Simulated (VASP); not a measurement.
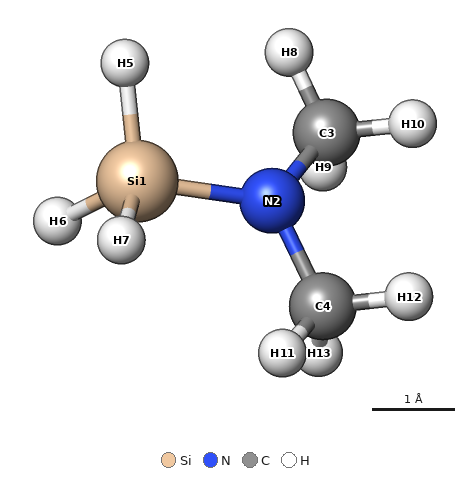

*The structure as given in the input (ball-and-stick view of the molecule without its box, seen at a tilt; atoms are numbered from 1 in the order of the input).*

Run report: C₂H₉NSi, geometry relaxation (part 1 of 4)

- system: C₂H₉NSi (13 atoms in the cell)
- method: Kohn-Sham DFT of a periodic cell, PBE with D3(BJ), VASP PAW PBE potentials, recommended, no spin polarisation (VASP 6.6.1)

INCAR
```
  PREC = Accurate
  ENCUT = 400
  EDIFF = 1E-7
  ISMEAR = 0
  SIGMA = 0.01
  LREAL = False
  LASPH = True
  NELM = 80
  ALGO = Normal
  ISIF = 2
  LWAVE = False
  LCHARG = False
  GGA = PE
  IVDW = 12
  IBRION = 2
  NSW = 120
  EDIFFG = -0.03
  ISYM = 0
```

KPOINTS
```
Automatic mesh
0
Gamma
  1 1 1
```

POSCAR
```
SiH9C2N
1.0
   14.9492078395      0.0000000000      0.0000000000
    0.0000000000     15.4492078395      0.0000000000
    0.0000000000      0.0000000000     15.9492078395
Si N C H
1 1 2 9
Selective dynamics
Direct
    0.5511172046      0.4544175043      0.5785591112  F F F
    0.5089717300      0.5016035894      0.4892844728  T T T
    0.5118697926      0.5939277405      0.4769950950  T T T
    0.4381464192      0.4614693922      0.4419738776  T T T
    0.6362201004      0.4983280686      0.5938555771  T T T
    0.4950173073      0.4618057852      0.6542913236  T T T
    0.5615241079      0.3628115810      0.5576754583  T T T
    0.5685080682      0.6210905926      0.5106679992  T T T
    0.4506545424      0.6257151097      0.4992658042  T T T
    0.5193724567      0.6085053577      0.4102162982  T T T
    0.4408434641      0.3916498712      0.4499653173  T T T
    0.4458592480      0.4765784667      0.3753302690  T T T
    0.3718955586      0.4841702957      0.4619193966  T T T
```

Run on 1 thread of Intel Xeon (Sapphire Rapids), 192 GiB of memory available, shared host.

Run as:
```bash
cat potpaw_PBE.64/Si/POTCAR potpaw_PBE.64/N/POTCAR potpaw_PBE.64/C/POTCAR potpaw_PBE.64/H/POTCAR > POTCAR
mpirun -np 1 vasp_gam > vasp.out
```

OSZICAR
```
N       E                     dE             d eps       ncg     rms          rms(c)
DAV:   1     0.138935663519E+03    0.13894E+03   -0.59513E+03    56   0.563E+02
DAV:   2     0.262593158482E+02   -0.11268E+03   -0.10149E+03    56   0.113E+02
DAV:   3    -0.573925502884E+02   -0.83652E+02   -0.83242E+02    64   0.764E+01
DAV:   4    -0.706938946132E+02   -0.13301E+02   -0.13270E+02    48   0.391E+01
DAV:   5    -0.711570933455E+02   -0.46320E+00   -0.46305E+00    64   0.889E+00    0.148E+01
DAV:   6    -0.656504528704E+02    0.55066E+01   -0.10581E+01    44   0.172E+01    0.798E+00
DAV:   7    -0.644120186364E+02    0.12384E+01   -0.32788E+00    60   0.882E+00    0.334E+00
DAV:   8    -0.641739914382E+02    0.23803E+00   -0.40395E-01    64   0.388E+00    0.813E-01
DAV:   9    -0.641339335197E+02    0.40058E-01   -0.92512E-02    64   0.177E+00    0.344E-01
DAV:  10    -0.641282310801E+02    0.57024E-02   -0.13437E-02    60   0.636E-01    0.215E-01
DAV:  11    -0.641247433289E+02    0.34878E-02   -0.57065E-03    64   0.434E-01    0.106E-01
DAV:  12    -0.641192634941E+02    0.54798E-02   -0.55177E-03    48   0.341E-01    0.936E-02
DAV:  13    -0.641215800035E+02   -0.23165E-02   -0.13506E-03    44   0.176E-01    0.522E-02
DAV:  14    -0.641297094946E+02   -0.81295E-02   -0.18942E-03    40   0.189E-01    0.610E-02
DAV:  15    -0.641344341750E+02   -0.47247E-02   -0.96092E-04    64   0.172E-01    0.194E-02
DAV:  16    -0.641372152858E+02   -0.27811E-02   -0.36787E-04    52   0.884E-02    0.252E-02
DAV:  17    -0.641389508544E+02   -0.17356E-02   -0.19945E-04    56   0.551E-02    0.116E-02
DAV:  18    -0.641396463386E+02   -0.69548E-03   -0.76197E-05    64   0.389E-02    0.648E-03
DAV:  19    -0.641398720747E+02   -0.22574E-03   -0.78211E-06    48   0.129E-02    0.351E-03
DAV:  20    -0.641400378533E+02   -0.16578E-03   -0.10637E-05    52   0.136E-02    0.294E-03
DAV:  21    -0.641400676102E+02   -0.29757E-04   -0.79232E-07    64   0.439E-03    0.114E-03
DAV:  22    -0.641400983692E+02   -0.30759E-04   -0.84042E-07    48   0.421E-03    0.127E-03
DAV:  23    -0.641401058044E+02   -0.74352E-05   -0.13248E-07    48   0.176E-03    0.390E-04
DAV:  24    -0.641401096766E+02   -0.38723E-05   -0.12554E-07    48   0.198E-03    0.403E-04
DAV:  25    -0.641401113928E+02   -0.17162E-05   -0.39677E-08    40   0.112E-03    0.101E-04
DAV:  26    -0.641401120787E+02   -0.68587E-06   -0.13066E-08    48   0.659E-04    0.114E-04
DAV:  27    -0.641401123506E+02   -0.27189E-06    0.51331E-10    40   0.370E-04    0.404E-05
DAV:  28    -0.641401125341E+02   -0.18348E-06    0.29205E-09    40   0.188E-04    0.451E-05
DAV:  29    -0.641401126496E+02   -0.11552E-06    0.35481E-09    40   0.141E-04    0.167E-05
DAV:  30    -0.641401127136E+02   -0.63957E-07    0.43528E-09    48   0.114E-04
   1 F= -.64404548E+02 E0= -.64404548E+02  d E =-.644045E+02
       N       E                     dE             d eps       ncg     rms          rms(c)
DAV:   1    -0.641867195016E+02   -0.46607E-01   -0.22500E+00    44   0.101E+01    0.673E-01
DAV:   2    -0.641803603194E+02    0.63592E-02   -0.40339E-02    48   0.133E+00    0.367E-01
DAV:   3    -0.641777693282E+02    0.25910E-02   -0.18857E-02    64   0.628E-01    0.151E-01
DAV:   4    -0.641776862898E+02    0.83038E-04   -0.71896E-04    56   0.171E-01    0.833E-02
DAV:   5    -0.641777378650E+02   -0.51575E-04   -0.38462E-04    48   0.106E-01    0.193E-02
DAV:   6    -0.641777943473E+02   -0.56482E-04   -0.55372E-05    56   0.412E-02    0.902E-03
DAV:   7    -0.641778234305E+02   -0.29083E-04   -0.49485E-06    48   0.124E-02    0.475E-03
DAV:   8    -0.641778669067E+02   -0.43476E-04   -0.64857E-06    44   0.117E-02    0.317E-03
DAV:   9    -0.641778850860E+02   -0.18179E-04   -0.15905E-06    56   0.534E-03    0.289E-03
DAV:  10    -0.641778936999E+02   -0.86138E-05   -0.67755E-07    56   0.407E-03    0.126E-03
DAV:  11    -0.641779065849E+02   -0.12885E-04   -0.26149E-06    52   0.533E-03    0.149E-03
DAV:  12    -0.641779096638E+02   -0.30790E-05   -0.11070E-07    56   0.157E-03    0.714E-04
DAV:  13    -0.641779137627E+02   -0.40988E-05   -0.31575E-07    40   0.257E-03    0.970E-04
DAV:  14    -0.641779145115E+02   -0.74888E-06   -0.28726E-08    56   0.106E-03    0.566E-04
DAV:  15    -0.641779156122E+02   -0.11007E-05   -0.44824E-08    40   0.110E-03    0.262E-04
DAV:  16    -0.641779164897E+02   -0.87749E-06   -0.18192E-08    48   0.633E-04    0.119E-04
DAV:  17    -0.641779168461E+02   -0.35641E-06   -0.19334E-09    40   0.366E-04    0.495E-05
DAV:  18    -0.641779170581E+02   -0.21204E-06    0.29743E-09    48   0.183E-04    0.168E-05
DAV:  19    -0.641779172392E+02   -0.18104E-06    0.37941E-09    40   0.162E-04    0.170E-05
DAV:  20    -0.641779173323E+02   -0.93162E-07    0.43522E-09    32   0.101E-04
   2 F= -.64441012E+02 E0= -.64441012E+02  d E =-.364641E-01
       N       E                     dE             d eps       ncg     rms          rms(c)
DAV:   1    -0.641801316008E+02   -0.22144E-02   -0.84359E-02    48   0.196E+00    0.128E-01
DAV:   2    -0.641799070114E+02    0.22459E-03   -0.14564E-03    48   0.254E-01    0.702E-02
DAV:   3    -0.641798168751E+02    0.90136E-04   -0.71337E-04    64   0.122E-01    0.286E-02
DAV:   4    -0.641798135434E+02    0.33317E-05   -0.25359E-05    64   0.323E-02    0.161E-02
DAV:   5    -0.641798151144E+02   -0.15710E-05   -0.14732E-05    56   0.207E-02    0.397E-03
DAV:   6    -0.641798172551E+02   -0.21407E-05   -0.19213E-06    48   0.773E-03    0.179E-03
DAV:   7    -0.641798189016E+02   -0.16465E-05   -0.13810E-07    48   0.231E-03    0.942E-04
DAV:   8    -0.641798217775E+02   -0.28758E-05   -0.18657E-07    44   0.220E-03    0.470E-04
DAV:   9    -0.641798236112E+02   -0.18337E-05   -0.45088E-08    48   0.108E-03    0.501E-04
DAV:  10    -0.641798258928E+02   -0.22815E-05   -0.46175E-08    40   0.107E-03    0.275E-04
DAV:  11    -0.641798276231E+02   -0.17303E-05   -0.54734E-08    48   0.876E-04    0.238E-04
DAV:  12    -0.641798287470E+02   -0.11240E-05   -0.85700E-09    56   0.547E-04    0.105E-04
DAV:  13    -0.641798292986E+02   -0.55153E-06   -0.16637E-09    48   0.376E-04    0.169E-04
DAV:  14    -0.641798295717E+02   -0.27308E-06    0.18502E-09    56   0.300E-04    0.314E-05
DAV:  15    -0.641798297126E+02   -0.14099E-06    0.34788E-09    48   0.176E-04    0.611E-05
DAV:  16    -0.641798298311E+02   -0.11843E-06    0.40416E-09    40   0.140E-04    0.872E-06
DAV:  17    -0.641798298820E+02   -0.50894E-07    0.45129E-09    48   0.791E-05
   3 F= -.64443181E+02 E0= -.64443181E+02  d E =-.386339E-01
       N       E                     dE             d eps       ncg     rms          rms(c)
DAV:   1    -0.641846291273E+02   -0.47993E-02   -0.31678E+00    40   0.122E+01    0.460E-01
DAV:   2    -0.641887210027E+02   -0.40919E-02   -0.67639E-02    52   0.168E+00    0.322E-01
DAV:   3    -0.641872287745E+02    0.14922E-02   -0.51639E-03    56   0.481E-01    0.161E-01
DAV:   4    -0.641871158241E+02    0.11295E-03   -0.21697E-03    64   0.294E-01    0.744E-02
DAV:   5    -0.641870534549E+02    0.62369E-04   -0.31016E-04    64   0.109E-01    0.365E-02
DAV:   6    -0.641870646802E+02   -0.11225E-04   -0.10289E-04    56   0.612E-02    0.101E-02
DAV:   7    -0.641870926939E+02   -0.28014E-04   -0.12736E-05    52   0.215E-02    0.440E-03
DAV:   8    -0.641871239980E+02   -0.31304E-04   -0.38706E-06    52   0.132E-02    0.255E-03
DAV:   9    -0.641871913861E+02   -0.67388E-04   -0.86331E-06    52   0.164E-02    0.254E-03
DAV:  10    -0.641872441133E+02   -0.52727E-04   -0.61497E-06    56   0.108E-02    0.117E-03
DAV:  11    -0.641872768583E+02   -0.32745E-04   -0.18574E-06    64   0.496E-03    0.754E-04
DAV:  12    -0.641872879480E+02   -0.11090E-04   -0.24187E-07    56   0.161E-03    0.581E-04
DAV:  13    -0.641873039235E+02   -0.15976E-04   -0.89346E-07    56   0.268E-03    0.202E-04
DAV:  14    -0.641873074628E+02   -0.35393E-05   -0.93267E-08    56   0.106E-03    0.168E-04
DAV:  15    -0.641873092477E+02   -0.17849E-05   -0.34153E-08    56   0.646E-04    0.540E-05
DAV:  16    -0.641873099485E+02   -0.70084E-06   -0.25716E-09    48   0.379E-04    0.584E-05
DAV:  17    -0.641873104838E+02   -0.53530E-06    0.63279E-10    40   0.282E-04    0.183E-05
DAV:  18    -0.641873106968E+02   -0.21296E-06    0.36085E-09    44   0.174E-04    0.158E-05
DAV:  19    -0.641873108002E+02   -0.10337E-06    0.41691E-09    32   0.117E-04    0.542E-06
DAV:  20    -0.641873108134E+02   -0.13250E-07    0.45234E-09    48   0.452E-05
   4 F= -.64449477E+02 E0= -.64449477E+02  d E =-.629504E-02
       N       E                     dE             d eps       ncg     rms          rms(c)
DAV:   1    -0.641910292906E+02   -0.37185E-02   -0.50245E-01    40   0.486E+00    0.184E-01
DAV:   2    -0.641916484407E+02   -0.61915E-03   -0.10315E-02    52   0.664E-01    0.126E-01
DAV:   3    -0.641914270070E+02    0.22143E-03   -0.84764E-04    64   0.194E-01    0.593E-02
DAV:   4    -0.641914191303E+02    0.78767E-05   -0.30756E-04    64   0.113E-01    0.286E-02
DAV:   5    -0.641914039614E+02    0.15169E-04   -0.49514E-05    64   0.433E-02    0.140E-02
DAV:   6    -0.641914035215E+02    0.43987E-06   -0.13117E-05    56   0.225E-02    0.378E-03
DAV:   7    -0.641914084575E+02   -0.49360E-05   -0.14103E-06    52   0.790E-03    0.163E-03
DAV:   8    -0.641914164914E+02   -0.80339E-05   -0.73095E-07    48   0.569E-03    0.106E-03
DAV:   9    -0.641914347645E+02   -0.18273E-04   -0.16297E-06    52   0.626E-03    0.675E-04
DAV:  10    -0.641914465823E+02   -0.11818E-04   -0.85826E-07    64   0.374E-03    0.445E-04
DAV:  11    -0.641914526261E+02   -0.60438E-05   -0.17837E-07    56   0.150E-03    0.290E-04
DAV:  12    -0.641914583668E+02   -0.57407E-05   -0.26355E-07    56   0.149E-03    0.179E-04
DAV:  13    -0.641914601454E+02   -0.17786E-05   -0.33454E-08    56   0.633E-04    0.148E-04
DAV:  14    -0.641914618192E+02   -0.16737E-05   -0.45396E-08    48   0.714E-04    0.488E-05
DAV:  15    -0.641914623828E+02   -0.56364E-06   -0.66620E-09    48   0.369E-04    0.476E-05
DAV:  16    -0.641914626275E+02   -0.24466E-06    0.24833E-09    56   0.209E-04    0.159E-05
DAV:  17    -0.641914628761E+02   -0.24860E-06    0.31805E-09    40   0.178E-04    0.909E-06
DAV:  18    -0.641914629893E+02   -0.11320E-06    0.42610E-09    40   0.117E-04    0.660E-06
DAV:  19    -0.641914630225E+02   -0.33230E-07    0.45599E-09    36   0.670E-05
   5 F= -.64454099E+02 E0= -.64454099E+02  d E =-.109176E-01
       N       E                     dE             d eps       ncg     rms          rms(c)
DAV:   1    -0.641955770089E+02   -0.41140E-02   -0.86367E-01    40   0.660E+00    0.284E-01
DAV:   2    -0.641965185490E+02   -0.94154E-03   -0.17001E-02    48   0.764E-01    0.135E-01
DAV:   3    -0.641962285209E+02    0.29003E-03   -0.94649E-04    60   0.206E-01    0.701E-02
DAV:   4    -0.641962499344E+02   -0.21414E-04   -0.48985E-04    56   0.141E-01    0.206E-02
DAV:   5    -0.641962565452E+02   -0.66108E-05   -0.74021E-05    64   0.532E-02    0.160E-02
DAV:   6    -0.641962593778E+02   -0.28326E-05   -0.45211E-06    64   0.121E-02    0.953E-03
DAV:   7    -0.641962621378E+02   -0.27600E-05   -0.10069E-06    56   0.570E-03    0.483E-03
DAV:   8    -0.641962640015E+02   -0.18636E-05   -0.37838E-07    56   0.381E-03    0.172E-03
DAV:   9    -0.641962659716E+02   -0.19701E-05   -0.26664E-07    56   0.271E-03    0.477E-04
DAV:  10    -0.641962686120E+02   -0.26404E-05   -0.90295E-08    44   0.146E-03    0.550E-04
DAV:  11    -0.641962711032E+02   -0.24913E-05   -0.12182E-07    44   0.139E-03    0.423E-04
DAV:  12    -0.641962731015E+02   -0.19983E-05   -0.94408E-08    44   0.103E-03    0.159E-04
DAV:  13    -0.641962738780E+02   -0.77647E-06   -0.17416E-08    48   0.617E-04    0.781E-05
DAV:  14    -0.641962743869E+02   -0.50895E-06   -0.52107E-09    44   0.365E-04    0.895E-05
DAV:  15    -0.641962747147E+02   -0.32781E-06   -0.23689E-10    48   0.240E-04    0.643E-05
DAV:  16    -0.641962749960E+02   -0.28129E-06    0.16431E-09    40   0.206E-04    0.288E-05
DAV:  17    -0.641962751182E+02   -0.12215E-06    0.41574E-09    48   0.138E-04    0.111E-05
DAV:  18    -0.641962751583E+02   -0.40145E-07    0.45321E-09    40   0.664E-05
   6 F= -.64458450E+02 E0= -.64458450E+02  d E =-.435085E-02
       N       E                     dE             d eps       ncg     rms          rms(c)
DAV:   1    -0.641962750555E+02    0.62720E-07   -0.85013E-03    48   0.655E-01    0.283E-02
DAV:   2    -0.641962818651E+02   -0.68097E-05   -0.16813E-04    48   0.759E-02    0.134E-02
DAV:   3    -0.641962801890E+02    0.16762E-05   -0.93118E-06    60   0.206E-02    0.701E-03
DAV:   4    -0.641962820274E+02   -0.18384E-05   -0.49807E-06    52   0.143E-02    0.204E-03
DAV:   5    -0.641962822711E+02   -0.24373E-06   -0.78920E-07    56   0.555E-03    0.160E-03
DAV:   6    -0.641962823573E+02   -0.86141E-07   -0.40634E-08    56   0.131E-03
   7 F= -.64458503E+02 E0= -.64458503E+02  d E =-.440389E-02
       N       E                     dE             d eps       ncg     rms          rms(c)
DAV:   1    -0.642021988512E+02   -0.59166E-02   -0.22814E-01    40   0.323E+00    0.133E-01
DAV:   2    -0.642021779930E+02    0.20858E-04   -0.23153E-03    52   0.316E-01    0.804E-02
DAV:   3    -0.642021142202E+02    0.63773E-04   -0.53364E-04    64   0.143E-01    0.239E-02
DAV:   4    -0.642021154752E+02   -0.12549E-05   -0.66806E-05    64   0.520E-02    0.125E-02
DAV:   5    -0.642021147265E+02    0.74871E-06   -0.15081E-05    64   0.221E-02    0.509E-03
DAV:   6    -0.642021152436E+02   -0.51714E-06   -0.14028E-06    56   0.787E-03    0.251E-03
DAV:   7    -0.642021165140E+02   -0.12704E-05   -0.54832E-07    52   0.484E-03    0.699E-04
DAV:   8    -0.642021187815E+02   -0.22675E-05   -0.17594E-07    48   0.264E-03    0.622E-04
DAV:   9    -0.642021243707E+02   -0.55892E-05   -0.32645E-07    44   0.257E-03    0.300E-04
DAV:  10    -0.642021281694E+02   -0.37987E-05   -0.18551E-07    52   0.164E-03    0.216E-04
DAV:  11    -0.642021318123E+02   -0.36428E-05   -0.14829E-07    52   0.122E-03    0.191E-04
DAV:  12    -0.642021333242E+02   -0.15119E-05   -0.30314E-08    56   0.607E-04    0.976E-05
DAV:  13    -0.642021345301E+02   -0.12059E-05   -0.28432E-08    48   0.572E-04    0.643E-05
DAV:  14    -0.642021351595E+02   -0.62947E-06   -0.81856E-09    52   0.357E-04    0.519E-05
DAV:  15    -0.642021354358E+02   -0.27629E-06    0.19649E-09    40   0.210E-04    0.158E-05
DAV:  16    -0.642021355824E+02   -0.14663E-06    0.39635E-09    44   0.136E-04    0.136E-05
DAV:  17    -0.642021356467E+02   -0.64245E-07    0.43923E-09    40   0.795E-05
   8 F= -.64463905E+02 E0= -.64463905E+02  d E =-.540181E-02
       N       E                     dE             d eps       ncg     rms          rms(c)
DAV:   1    -0.642061188704E+02   -0.39833E-02   -0.53672E-01    40   0.495E+00    0.204E-01
DAV:   2    -0.642060850541E+02    0.33816E-04   -0.54245E-03    52   0.483E-01    0.123E-01
DAV:   3    -0.642059190447E+02    0.16601E-03   -0.12567E-03    64   0.219E-01    0.367E-02
DAV:   4    -0.642059208212E+02   -0.17765E-05   -0.15648E-04    60   0.794E-02    0.191E-02
DAV:   5    -0.642059197329E+02    0.10883E-05   -0.34568E-05    64   0.335E-02    0.781E-03
DAV:   6    -0.642059215329E+02   -0.17999E-05   -0.32149E-06    52   0.119E-02    0.383E-03
DAV:   7    -0.642059251730E+02   -0.36401E-05   -0.12179E-06    52   0.717E-03    0.107E-03
DAV:   8    -0.642059301856E+02   -0.50126E-05   -0.45296E-07    56   0.399E-03    0.995E-04
DAV:   9    -0.642059407960E+02   -0.10610E-04   -0.60552E-07    44   0.339E-03    0.442E-04
DAV:  10    -0.642059480728E+02   -0.72768E-05   -0.41720E-07    52   0.243E-03    0.372E-04
DAV:  11    -0.642059555547E+02   -0.74819E-05   -0.38829E-07    52   0.186E-03    0.263E-04
DAV:  12    -0.642059582330E+02   -0.26783E-05   -0.66080E-08    56   0.892E-04    0.139E-04
DAV:  13    -0.642059603196E+02   -0.20865E-05   -0.59408E-08    48   0.831E-04    0.123E-04
DAV:  14    -0.642059612383E+02   -0.91876E-06   -0.15756E-08    52   0.474E-04    0.886E-05
DAV:  15    -0.642059616945E+02   -0.45620E-06   -0.17823E-09    40   0.334E-04    0.248E-05
DAV:  16    -0.642059619273E+02   -0.23282E-06    0.31216E-09    44   0.185E-04    0.318E-05
DAV:  17    -0.642059620528E+02   -0.12547E-06    0.40228E-09    40   0.114E-04    0.194E-05
DAV:  18    -0.642059620869E+02   -0.34094E-07    0.44277E-09    48   0.626E-05
   9 F= -.64467035E+02 E0= -.64467035E+02  d E =-.853233E-02
       N       E                     dE             d eps       ncg     rms          rms(c)
DAV:   1    -0.642052858824E+02    0.67617E-03   -0.52264E-01    40   0.492E+00    0.195E-01
DAV:   2    -0.642057288382E+02   -0.44296E-03   -0.99566E-03    48   0.667E-01    0.131E-01
DAV:   3    -0.642055067152E+02    0.22212E-03   -0.90738E-04    56   0.202E-01    0.582E-02
DAV:   4    -0.642055112786E+02   -0.45634E-05   -0.23706E-04    52   0.963E-02    0.200E-02
DAV:   5    -0.642055096853E+02    0.15933E-05   -0.26489E-05    64   0.309E-02    0.821E-03
DAV:   6    -0.642055103143E+02   -0.62897E-06   -0.40533E-06    52   0.136E-02    0.266E-03
```

Run time: the PBE+D3(BJ) relaxation behind this (13 atoms in its input) needed 42 min (wall time) on one MPI rank of Intel Xeon Platinum 8488C (Sapphire Rapids). The machine was shared with other jobs, which can slow a run.
